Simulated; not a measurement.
Run report: Gd2TeO2, geometry relaxation (part 1 of 3)

Gd2TeO2 (P1, 20 atoms in the cell), computed with DFT PBEsol, scalar-relativistic, plane waves, PAW, spin-polarised.

The structure was built on a prototype by a generator; it need not be a known phase. It belongs to a series of runs on one base structure; here: the perfect supercell shaken and relaxed. Figures and captions count atoms from 1; the log counts them from 0 in places.

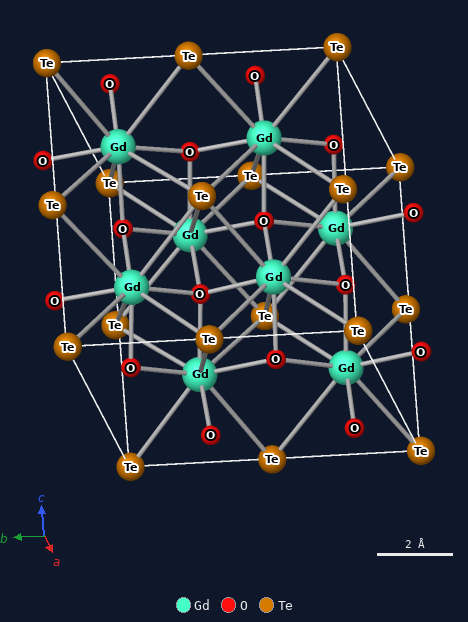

The structure as given in the input (ball-and-stick view of the cell of the calculation, seen at an oblique angle; bonded neighbours outside the cell are drawn too). An atom can appear more than once, as a periodic image.

Input
```yaml
crystal:
  lattice:
    - [-1.9610462758, -1.9610462758, -6.2225311398]
    - [0.0, 7.8441851032, 0.0]
    - [7.8441851032, 0.0, 0.0]
  atoms:
    - { symbol: Gd, position: [0.3191690042, 0.3314985477, 0.3425324534], spin: 7.44 }
    - { symbol: Gd, position: [0.3240341875, 0.3295968065, 0.8346823289], spin: 7.44 }
    - { symbol: Gd, position: [0.3265376421, 0.8216910551, 0.3370954724], spin: 7.44 }
    - { symbol: Gd, position: [0.3208324874, 0.8314548594, 0.8309012398], spin: 7.44 }
    - { symbol: Gd, position: [0.6878060112, 0.6749793038, 0.6669042682], spin: 7.44 }
    - { symbol: Gd, position: [0.6823977764, 0.6761657831, 0.1720228678], spin: 7.44 }
    - { symbol: Gd, position: [0.6976137527, 0.1763653864, 0.6662673117], spin: 7.44 }
    - { symbol: Gd, position: [0.6818968927, 0.1725010197, 0.1677654755], spin: 7.44 }
    - { symbol: O, position: [0.4952440478, 0.1243289079, 0.8723763975] }
    - { symbol: O, position: [0.4983228766, 0.119525494, 0.3792145663] }
    - { symbol: O, position: [0.4885890647, 0.6175688368, 0.8720173726] }
    - { symbol: O, position: [0.4942093441, 0.6184801187, 0.3729195868] }
    - { symbol: O, position: [0.4916442115, 0.8749733523, 0.1270666135] }
    - { symbol: O, position: [0.5094308606, 0.8702321028, 0.623731425] }
    - { symbol: O, position: [0.4967203865, 0.3761140735, 0.130430839] }
    - { symbol: O, position: [0.4974519212, 0.3826665812, 0.6186927211] }
    - { symbol: Te, position: [0.0012878035, 0.4971168517, 0.5029186448] }
    - { symbol: Te, position: [0.0106895796, 0.5096328131, 0.002325716] }
    - { symbol: Te, position: [-0.0011164241, 0.0113499664, 0.4984723086] }
    - { symbol: Te, position: [-0.0158695337, -0.0076388404, -0.0078663941] }
basis:
  ecutwfc: 420
  xc_grid: 2
kpoints:
  mp_grid: { grid: [2, 2, 2], shift: [0.5, 0.5, 0.5] }
hamiltonian:
  xc: pbesol
scf:
  occupations: { method: gaussian, width: 0.02 }
  lower_state_search: "off"
output:
  forces: true
  stress: false
  eigenvalues: true
  populations: true
magnetization:
  spin_polarized: true
relax:
  adjacent_minimum: "off"
  f_tol: 0.03
  max_steps: 25
```

Run on 8 threads of Arm Neoverse V2, 24 GiB of memory available, shared host.

Command:
```bash
dft run input.yaml --threads 8 --pin off --max-ram 14336MiB --backend cpu --events-out ev --progress --plain --runs-dir out
```

Log
```
Gd: projections on atomic orbitals take those of the free atom [Kr 4d10] 4f7 5s2 5p6 5d1 6s2, of charge +0.00 (hamiltonian.pseudopotentials.projection_atoms); the dataset's partial waves leave at most 2.5e-4 of an orbital's norm unspanned inside its sphere
Engine: dft, aarch64-unknown-linux-gnu
Pseudopotentials: kind: paw
Pseudopotential: Gd, paw, valence charge 18, recommended cutoff 420 eV (normal), Gd.paw
Pseudopotential: O, paw, valence charge 6, recommended cutoff 420 eV (normal), O.paw
Pseudopotential: Te, paw, valence charge 16, recommended cutoff 420 eV (normal), Te.paw
Functional definition: PBEsol
  exchange = pbesol_x
  correlation = pbesol_c
Crystal: 20 atoms, lattice volume = 382.880 Å³
Basis set: ecut = 420 eV, 7503 PW (Γ), exchange–correlation on 96×108×108 points (8 copies of the dense FFT grid, shifted against one another)
Bands: 190, of which v1, the nominal top of the filled ones, is band 128 counted from 1 (127 counted from 0)
Symmetry: 1 space group operations
Space group: P1 (ITA 1), of the structure as read, at distance tolerance 7.3e-5 Å
Magnetic group: BNS 1.1 (UNI 1), of the structure as read, at distance tolerance 7.3e-5 Å
k-points: 4 of 8 (time reversal used)
Non-local potential: Gd, projectors of the file, l = 0: 3, l = 1: 2, l = 2: 2, l = 3: 3
Non-local potential: O, projectors of the file, l = 0: 2, l = 1: 2, l = 2: 1
Non-local potential: Te, projectors of the file, l = 0: 2, l = 1: 2, l = 2: 2, l = 3: 2
PAW form: soft (Blöchl's): semilocal exchange-correlation on the pseudo side does not see the compensation charge
PAW frozen core: Gd, regenerated for the run's functional, and the local potential with it (the file was generated under x = pbe(κ = 0.804, μ = 0.2195149727645171), c = pbe(β = 0.06672455060314922))
PAW frozen core: O, regenerated for the run's functional, and the local potential with it (the file was generated under x = pbe(κ = 0.804, μ = 0.2195149727645171), c = pbe(β = 0.06672455060314922))
PAW frozen core: Te, regenerated for the run's functional, and the local potential with it (the file was generated under x = pbe(κ = 0.804, μ = 0.2195149727645171), c = pbe(β = 0.06672455060314922))
PAW one-centre angular grid: Gd, 590 points (default); XC on 64 Gauss nodes
PAW one-centre angular grid: O, 110 points (default); XC on 64 Gauss nodes
PAW one-centre angular grid: Te, 590 points (default); XC on 64 Gauss nodes
Initial density: superposition of atomic densities (chi_scale 0.1, normalization cell, long waves kept (reshape's long-wave potential 0.17 eV rms))
Starting moments: Σ|m| = 59.52 μB on 8 of 20 sites
Initial wavefunctions: pseudopotential atomic-orbital guess
Functional: x = pbesol(κ = 0.804, μ = 0.12345679012345678), c = pbesol(β = 0.046)
SCF iter   1: F=—  HF=-105941.539290 eV  |F-HF|=—  |Δ(HF+E_count)|=         —  Δρ=2.19e-1 (↑2.06e-1 ↓2.19e-1)  dr2=4.47e2  dr2_m=8.08e1  M=45.545 μB ∫|m|=45.708 μB  β_m=0.03  ethr=3.10e-3  ⟨swp⟩=6.0  Hψ=5273  notcnv=0  defer=1
Mixer restart at iter 1: flushing history
preconditioner: auto → Kerker (q_TF=auto, 2.551 Å⁻¹)  [metal: Δε(μ)=0.013 eV  Ē_g=11.296 eV  σ=0.020 eV  W_gap=0.35  n_scr=114 (ndim 8)  ℏωp=26.8 eV  f_vac=0.000  D(μ)=83.12/eV (n_scr^D=1594)]
spin=Collinear: Kerker preconditioning applied to the charge; magnetization (m = ρ↑ − ρ↓) channel mixes plain (no charge-response kernel on spin).
SCF iter   2: F=—  HF=-105936.938382 eV  |F-HF|=—  |Δ(HF+E_count)|=    4.60e0  Δρ=1.95e-1 (↑1.95e-1 ↓1.56e-1)  dr2=8.34e1  dr2_m=9.51e1  M=53.646 μB ∫|m|=53.652 μB  β_m=0.05  ethr=3.10e-3  ⟨swp⟩=3.0  Hψ=2512  notcnv=0  defer=239
Mixer restart at iter 2: flushing history
SCF iter   3: F=—  HF=-105936.638710 eV  |F-HF|=—  |Δ(HF+E_count)|=   3.00e-1  Δρ=1.85e-1 (↑1.85e-1 ↓1.77e-1)  dr2=2.38e1  dr2_m=1.10e2  M=56.000 μB ∫|m|=56.024 μB  β_m=0.34  ethr=3.10e-3  ⟨swp⟩=2.5  Hψ=1585  notcnv=0  defer=239
Mixer restart at iter 3: flushing history
SCF iter   4: F=—  HF=-105935.723298 eV  |F-HF|=—  |Δ(HF+E_count)|=   9.15e-1  Δρ=1.34e-1 (↑1.29e-1 ↓1.34e-1)  dr2=1.07e1  dr2_m=5.83e1  M=56.000 μB ∫|m|=56.044 μB  β_m=0.69  ethr=3.10e-3  ⟨swp⟩=2.1  Hψ=3036  notcnv=0  defer=238
Mixer restart at iter 4: flushing history
SCF iter   5: F=—  HF=-105930.282249 eV  |F-HF|=—  |Δ(HF+E_count)|=    5.44e0  Δρ=5.93e-2 (↑4.86e-2 ↓5.93e-2)  dr2=4.32e0  dr2_m=9.25e0  M=56.000 μB ∫|m|=56.002 μB  β_m=0.55  ethr=3.10e-3  ⟨swp⟩=2.0  Hψ=2564  notcnv=0  defer=238
Mixer restart at iter 5: flushing history
SCF iter   6: F=—  HF=-105932.833763 eV  |F-HF|=—  |Δ(HF+E_count)|=    2.55e0  Δρ=3.38e-2 (↑2.52e-2 ↓3.38e-2)  dr2=2.79e0  dr2_m=2.41e0  M=56.000 μB ∫|m|=56.002 μB  β_m=0.25  ethr=1.69e-3  ⟨swp⟩=2.0  Hψ=1937  notcnv=0  defer=238
Mixer restart at iter 6: flushing history
spin-set hold released at iteration 6 (site moments contracting): the magnetisation degrees of freedom join the quasi-Newton model from the next iteration; the mixer history was flushed
SCF iter   7: F=—  HF=-105942.901102 eV  |F-HF|=—  |Δ(HF+E_count)|=    1.01e1  Δρ=2.70e-2 (↑1.96e-2 ↓2.70e-2)  dr2=1.59e0  dr2_m=1.55e0  M=56.000 μB ∫|m|=56.005 μB  β_m=0.30  ethr=1.09e-3  ⟨swp⟩=2.5  Hψ=2589  notcnv=0  defer=238
SCF iter   8: F=—  HF=-105955.895363 eV  |F-HF|=—  |Δ(HF+E_count)|=    1.30e1  Δρ=4.14e-3 (↑3.85e-3 ↓4.14e-3)  dr2=3.02e-1  dr2_m=6.61e-3  M=56.000 μB ∫|m|=56.043 μB  β_m=0.45  ethr=6.23e-4  ⟨swp⟩=3.0  Hψ=2822  notcnv=0  defer=238
SCF iter   9: F=—  HF=-105955.875413 eV  |F-HF|=—  |Δ(HF+E_count)|=   2.00e-2  Δρ=3.49e-3 (↑2.99e-3 ↓3.49e-3)  dr2=2.10e-1  dr2_m=2.60e-3  M=56.000 μB ∫|m|=56.057 μB  β_m=0.65  ethr=1.18e-4  ⟨swp⟩=2.5  Hψ=2538  notcnv=0  defer=238
SCF iter  10: F=—  HF=-105955.864374 eV  |F-HF|=—  |Δ(HF+E_count)|=   1.10e-2  Δρ=1.18e-3 (↑1.18e-3 ↓1.14e-3)  dr2=6.41e-2  dr2_m=2.68e-4  M=56.000 μB ∫|m|=56.044 μB  β_m=0.65  ethr=8.19e-5  ⟨swp⟩=3.5  Hψ=2718  notcnv=0  defer=238
SCF iter  11: F=—  HF=-105955.846637 eV  |F-HF|=—  |Δ(HF+E_count)|=   1.77e-2  Δρ=7.61e-4 (↑7.61e-4 ↓7.50e-4)  dr2=3.12e-2  dr2_m=2.08e-5  M=56.000 μB ∫|m|=56.051 μB  β_m=0.71  ethr=2.50e-5  ⟨swp⟩=2.6  Hψ=2300  notcnv=0  defer=238
SCF iter  12: F=—  HF=-105955.843022 eV  |F-HF|=—  |Δ(HF+E_count)|=   3.61e-3  Δρ=5.82e-4 (↑4.92e-4 ↓5.82e-4)  dr2=1.69e-2  dr2_m=3.98e-5  M=56.000 μB ∫|m|=56.045 μB  β_m=0.82  ethr=1.22e-5  ⟨swp⟩=2.8  Hψ=2297  notcnv=0  defer=232
SCF iter  13: F=—  HF=-105955.839263 eV  |F-HF|=—  |Δ(HF+E_count)|=   3.76e-3  Δρ=2.07e-4 (↑2.07e-4 ↓1.53e-4)  dr2=1.19e-3  dr2_m=1.75e-5  M=56.000 μB ∫|m|=56.040 μB  β_m=0.89  ethr=6.60e-6  ⟨swp⟩=2.0  Hψ=2095  notcnv=0  defer=232
SCF iter  14: F=—  HF=-105955.839239 eV  |F-HF|=—  |Δ(HF+E_count)|=   2.38e-5  Δρ=9.81e-5 (↑9.55e-5 ↓9.81e-5)  dr2=2.54e-4  dr2_m=1.15e-6  M=56.000 μB ∫|m|=56.042 μB  β_m=0.89  ethr=4.65e-7  ⟨swp⟩=2.0  Hψ=2538  notcnv=0  defer=232
SCF iter  15: F=—  HF=-105955.839216 eV  |F-HF|=—  |Δ(HF+E_count)|=   2.26e-5  Δρ=7.75e-5 (↑7.75e-5 ↓7.72e-5)  dr2=1.29e-4  dr2_m=3.65e-7  M=56.000 μB ∫|m|=56.042 μB  β_m=0.78  ethr=9.94e-8  ⟨swp⟩=2.4  Hψ=2756  notcnv=0  defer=229
SCF iter  16: F=—  HF=-105955.839182 eV  |F-HF|=—  |Δ(HF+E_count)|=   3.40e-5  Δρ=3.05e-5 (↑3.05e-5 ↓2.79e-5)  dr2=2.54e-5  dr2_m=1.21e-7  M=56.000 μB ∫|m|=56.042 μB  β_m=0.85  ethr=5.02e-8  ⟨swp⟩=2.0  Hψ=2473  notcnv=0  defer=229
SCF iter  17: F=-105955.839179 eV  HF=-105955.839183 eV  |F-HF|=3.74e-6  |Δ(HF+E_count)|=   1.82e-7  Δρ=1.57e-5 (↑1.57e-5 ↓1.51e-5)  dr2=5.16e-6  dr2_m=2.67e-8  M=56.000 μB ∫|m|=56.042 μB  ethr=8.79e-9  ⟨swp⟩=12.4  Hψ=7882  notcnv=0
SCF 1 converged in 17 iterations: F = -105955.839179 eV  dr2 = 5.16e-6
  greatest PAW one-centre occupation: 0.999 electrons in one spin orbital (limit 2), on the Gd atom at site 2 (counted from 0), in its partial waves of l = 0
relax step   1: F+E_penalty+E_count = -105955.83917880 eV  Δ(F+E_penalty+E_count) = +0.000e0 eV  max|allowed force component| = 1.162e0 eV/Å  Δτ_max = 0.0000 Å  (17 SCF iters, dr2 threshold 2.25e-5 eV, accepted)
Initial density: handed on by an earlier stage of this run
Starting moments: Σ|m| = 59.52 μB on 8 of 20 sites; this step starts from the density that it was given
Initial wavefunctions: those handed on with the density
iter 1 solved again at ethr=2.57e-4 eV; its pass at ethr=3.10e-3 eV (dr2=6.57e-1 eV) is discarded
SCF iter   1: F=—  HF=-105951.750462 eV  |F-HF|=—  |Δ(HF+E_count)|=         —  Δρ=6.53e-2 (↑5.65e-2 ↓6.53e-2)  dr2=6.59e-1  dr2_m=1.29e1  M=56.000 μB ∫|m|=56.026 μB  β_m=0.30  ethr=2.57e-4  ⟨swp⟩=1.6  Hψ=6298  notcnv=0  defer=225
preconditioner: auto → Resta (q_TF=auto, 2.551 Å⁻¹)  ε∞=5.7  [insulator: Δε(μ)=1.803 eV  Ē_g=12.328 eV  σ=0.020 eV  W_gap=1.00  n_scr=114 (ndim 8)  ℏωp=26.8 eV  f_vac=0.000  D(μ)=0.00/eV (n_scr^D=0)  ε∞_Penn≈5.7]
spin=Collinear: Resta preconditioning applied to the charge; magnetization (m = ρ↑ − ρ↓) channel mixes plain (no charge-response kernel on spin).
SCF iter   2: F=—  HF=-105953.792519 eV  |F-HF|=—  |Δ(HF+E_count)|=    2.04e0  Δρ=4.71e-2 (↑4.08e-2 ↓4.71e-2)  dr2=2.86e-1  dr2_m=6.71e0  M=56.000 μB ∫|m|=56.024 μB  β_m=0.65  ethr=2.57e-4  ⟨swp⟩=2.5  Hψ=2598  notcnv=0  defer=225
SCF iter   3: F=—  HF=-105956.109779 eV  |F-HF|=—  |Δ(HF+E_count)|=    2.32e0  Δρ=2.79e-3 (↑2.79e-3 ↓2.71e-3)  dr2=8.84e-2  dr2_m=2.69e-3  M=56.000 μB ∫|m|=56.030 μB  β_m=0.58  ethr=1.12e-4  ⟨swp⟩=3.1  Hψ=2901  notcnv=0  defer=229
SCF iter   4: F=—  HF=-105956.090260 eV  |F-HF|=—  |Δ(HF+E_count)|=   1.95e-2  Δρ=7.05e-4 (↑4.58e-4 ↓7.05e-4)  dr2=2.73e-3  dr2_m=4.94e-4  M=56.000 μB ∫|m|=56.027 μB  β_m=0.69  ethr=3.45e-5  ⟨swp⟩=2.8  Hψ=2482  notcnv=0  defer=229
SCF iter   5: F=—  HF=-105956.089950 eV  |F-HF|=—  |Δ(HF+E_count)|=   3.10e-4  Δρ=2.33e-4 (↑1.94e-4 ↓2.33e-4)  dr2=5.25e-4  dr2_m=4.17e-5  M=56.000 μB ∫|m|=56.030 μB  β_m=0.72  ethr=1.07e-6  ⟨swp⟩=2.0  Hψ=2887  notcnv=0  defer=229
SCF iter   6: F=—  HF=-105956.089894 eV  |F-HF|=—  |Δ(HF+E_count)|=   5.58e-5  Δρ=1.34e-4 (↑1.32e-4 ↓1.34e-4)  dr2=2.54e-4  dr2_m=3.72e-6  M=56.000 μB ∫|m|=56.029 μB  β_m=0.60  ethr=2.05e-7  ⟨swp⟩=2.0  Hψ=2556  notcnv=0  defer=229
SCF iter   7: F=-105956.089802 eV  HF=-105956.089806 eV  |F-HF|=4.00e-6  |Δ(HF+E_count)|=   8.82e-5  Δρ=3.44e-5 (↑3.03e-5 ↓3.44e-5)  dr2=2.06e-5  dr2_m=4.48e-7  M=56.000 μB ∫|m|=56.030 μB  ethr=3.30e-8  ⟨swp⟩=10.9  Hψ=7790  notcnv=0
SCF 2 converged in 7 iterations: F = -105956.089802 eV  dr2 = 2.06e-5
  greatest PAW one-centre occupation: 0.999 electrons in one spin orbital (limit 2), on the Gd atom at site 5 (counted from 0), in its partial waves of l = 0
relax step   2: F+E_penalty+E_count = -105956.08980169 eV  Δ(F+E_penalty+E_count) = -2.506e-1 eV  max|allowed force component| = 6.368e-1 eV/Å  Δτ_max = 0.1917 Å  (7 SCF iters, dr2 threshold 8.44e-5 eV, accepted)
SCF iter   1: F=—  HF=-105955.471141 eV  |F-HF|=—  |Δ(HF+E_count)|=         —  Δρ=2.95e-2 (↑2.55e-2 ↓2.95e-2)  dr2=1.53e-1  dr2_m=2.62e0  M=56.000 μB ∫|m|=56.044 μB  β_m=0.30  ethr=5.82e-4  ⟨swp⟩=4.2  Hψ=3865  notcnv=0  defer=219
preconditioner: auto → Resta (q_TF=auto, 2.551 Å⁻¹)  ε∞=5.8  [insulator: Δε(μ)=1.990 eV  Ē_g=12.269 eV  σ=0.020 eV  W_gap=1.00  n_scr=114 (ndim 8)  ℏωp=26.8 eV  f_vac=0.000  D(μ)=0.00/eV (n_scr^D=0)  ε∞_Penn≈5.8]
spin=Collinear: Resta preconditioning applied to the charge; magnetization (m = ρ↑ − ρ↓) channel mixes plain (no charge-response kernel on spin).
SCF iter   2: F=—  HF=-105955.854232 eV  |F-HF|=—  |Δ(HF+E_count)|=   3.83e-1  Δρ=2.12e-2 (↑1.84e-2 ↓2.12e-2)  dr2=6.25e-2  dr2_m=1.36e0  M=56.000 μB ∫|m|=56.042 μB  β_m=0.65  ethr=5.96e-5  ⟨swp⟩=2.0  Hψ=3046  notcnv=0  defer=226
SCF iter   3: F=—  HF=-105956.306523 eV  |F-HF|=—  |Δ(HF+E_count)|=   4.52e-1  Δρ=1.38e-3 (↑1.37e-3 ↓1.38e-3)  dr2=2.14e-2  dr2_m=8.16e-4  M=56.000 μB ∫|m|=56.036 μB  β_m=0.58  ethr=2.44e-5  ⟨swp⟩=3.0  Hψ=2637  notcnv=0  defer=226
SCF iter   4: F=—  HF=-105956.302428 eV  |F-HF|=—  |Δ(HF+E_count)|=   4.10e-3  Δρ=3.17e-4 (↑2.01e-4 ↓3.17e-4)  dr2=5.06e-4  dr2_m=1.04e-4  M=56.000 μB ∫|m|=56.036 μB  β_m=0.70  ethr=8.36e-6  ⟨swp⟩=2.0  Hψ=2214  notcnv=0  defer=226
SCF iter   5: F=—  HF=-105956.302312 eV  |F-HF|=—  |Δ(HF+E_count)|=   1.16e-4  Δρ=1.12e-4 (↑1.07e-4 ↓1.12e-4)  dr2=1.34e-4  dr2_m=7.99e-6  M=56.000 μB ∫|m|=56.035 μB  β_m=0.67  ethr=1.98e-7  ⟨swp⟩=2.0  Hψ=2545  notcnv=0  defer=226
SCF iter   6: F=—  HF=-105956.302264 eV  |F-HF|=—  |Δ(HF+E_count)|=   4.82e-5  Δρ=4.34e-5 (↑4.34e-5 ↓4.20e-5)  dr2=2.77e-5  dr2_m=1.06e-6  M=56.000 μB ∫|m|=56.035 μB  β_m=0.60  ethr=5.22e-8  ⟨swp⟩=2.0  Hψ=2570  notcnv=0  defer=226
SCF iter   7: F=-105956.302253 eV  HF=-105956.302255 eV  |F-HF|=2.09e-6  |Δ(HF+E_count)|=   8.91e-6  Δρ=1.68e-5 (↑1.54e-5 ↓1.68e-5)  dr2=4.97e-6  dr2_m=1.30e-7  M=56.000 μB ∫|m|=56.035 μB  ethr=9.90e-9  ⟨swp⟩=11.8  Hψ=6991  notcnv=0
SCF 3 converged in 7 iterations: F = -105956.302253 eV  dr2 = 4.97e-6
  greatest PAW one-centre occupation: 0.999 electrons in one spin orbital (limit 2), on the Gd atom at site 4 (counted from 0), in its partial waves of l = 0
relax step   3: F+E_penalty+E_count = -105956.30225264 eV  Δ(F+E_penalty+E_count) = -2.125e-1 eV  max|allowed force component| = 2.234e-2 eV/Å  Δτ_max = 0.1085 Å  (7 SCF iters, dr2 threshold 2.53e-5 eV, accepted)
iter 1 solved again at ethr=1.94e-9 eV; its pass at ethr=3.10e-3 eV (dr2=4.97e-6 eV) is discarded
SCF iter   1: F=—  HF=-105956.302255 eV  |F-HF|=—  |Δ(HF+E_count)|=         —  Δρ=1.68e-5 (↑1.54e-5 ↓1.68e-5)  dr2=4.96e-6  dr2_m=1.30e-7  M=56.000 μB ∫|m|=56.035 μB  β_m=0.30  ethr=1.94e-9  ⟨swp⟩=1.0  Hψ=3568  notcnv=0
preconditioner: auto → Resta (q_TF=auto, 2.551 Å⁻¹)  ε∞=5.8  [insulator: Δε(μ)=1.954 eV  Ē_g=12.281 eV  σ=0.020 eV  W_gap=1.00  n_scr=114 (ndim 8)  ℏωp=26.8 eV  f_vac=0.000  D(μ)=0.00/eV (n_scr^D=0)  ε∞_Penn≈5.8]
spin=Collinear: Resta preconditioning applied to the charge; magnetization (m = ρ↑ − ρ↓) channel mixes plain (no charge-response kernel on spin).
SCF iter   2: F=—  HF=-105956.302254 eV  |F-HF|=—  |Δ(HF+E_count)|=   3.24e-7  Δρ=1.25e-5 (↑1.06e-5 ↓1.25e-5)  dr2=2.76e-6  dr2_m=6.81e-8  M=56.000 μB ∫|m|=56.035 μB  β_m=0.52  ethr=1.94e-9  ⟨swp⟩=1.5  Hψ=1656  notcnv=0
SCF iter   3: F=—  HF=-105956.302254 eV  |F-HF|=—  |Δ(HF+E_count)|=   5.76e-8  Δρ=5.88e-6 (↑4.85e-6 ↓5.88e-6)  dr2=6.24e-7  dr2_m=1.10e-8  M=56.000 μB ∫|m|=56.035 μB  β_m=0.60  ethr=1.08e-9  ⟨swp⟩=2.0  Hψ=1355  notcnv=0
SCF iter   4: F=-105956.302254 eV  HF=-105956.302254 eV  |F-HF|=2.82e-8  |Δ(HF+E_count)|=   2.28e-8  Δρ=1.72e-6 (↑1.72e-6 ↓1.60e-6)  dr2=3.85e-8  dr2_m=3.96e-10  M=56.000 μB ∫|m|=56.035 μB  ethr=3.91e-11  ⟨swp⟩=4.4  Hψ=5906  notcnv=0
SCF 4 converged in 4 iterations: F = -105956.302254 eV  dr2 = 3.85e-8
relax step   4: F+E_penalty+E_count = -105956.30225446 eV  Δ(F+E_penalty+E_count) = -1.816e-6 eV  max|allowed force component| = 2.228e-2 eV/Å  Δτ_max = 0.0000 Å  (4 SCF iters, accepted)
```

Time and hardware: the PBEsol relaxation behind this (20 atoms in its input) took 71 s of wall time on 8 threads of Arm Neoverse V2. The machine was shared, so the time is rough. The program was a development build.
